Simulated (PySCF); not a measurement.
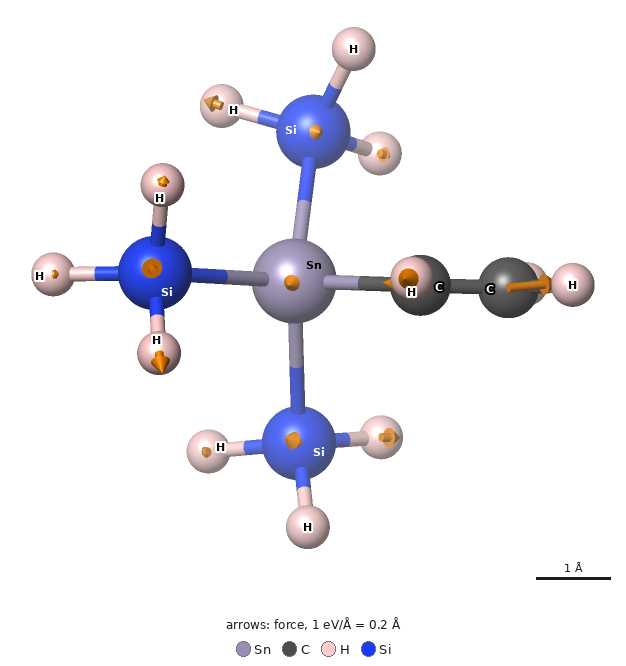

Starting geometry of C$_{2}$H$_{12}$Si$_{3}$Sn with the computed forces as orange arrows. Style: ball-and-stick. Shown at a tilt.

The start comes from GFN2-xTB. Its atoms were then displaced at random by about 0.03 Å.

Theory: PBE0-D3(BJ)/def2-SVP geometry optimisation, gas phase (PySCF 2.14.0, density-fitted response routines). 

**Is this structure relaxed? If not, where do the atoms go?**

It isn't relaxed: the largest force vector, on a C atom, is 4.05 eV/Å. The final displacements have little in common with the starting forces (cosine between the two patterns 0.08). The largest move after the best rigid fit is that of an H atom, 0.73 Å. By element the largest moves are H 0.73 Å, Sn 0.22 Å, C 0.22 Å, Si 0.15 Å. Among the contacts that change: Si–Sn 2.658 → 2.567 Å, H–Si 1.414 → 1.496 Å, H–Si 1.443 → 1.496 Å, C–H 1.044 → 1.097 Å. Among the angles between lasting bonds that change: C–Sn–Si 99.0° → 109.8°, Si–Sn–Si 114.0° → 108.6°, Si–Sn–Si 116.4° → 111.5°. Among other motions, groups turn about Si–Sn by about 25°. Over 21 geometry steps the energy falls by 12.5 kcal/mol. The run took 8.2 min on 1 thread of Arm Neoverse V1, with other jobs on the host.
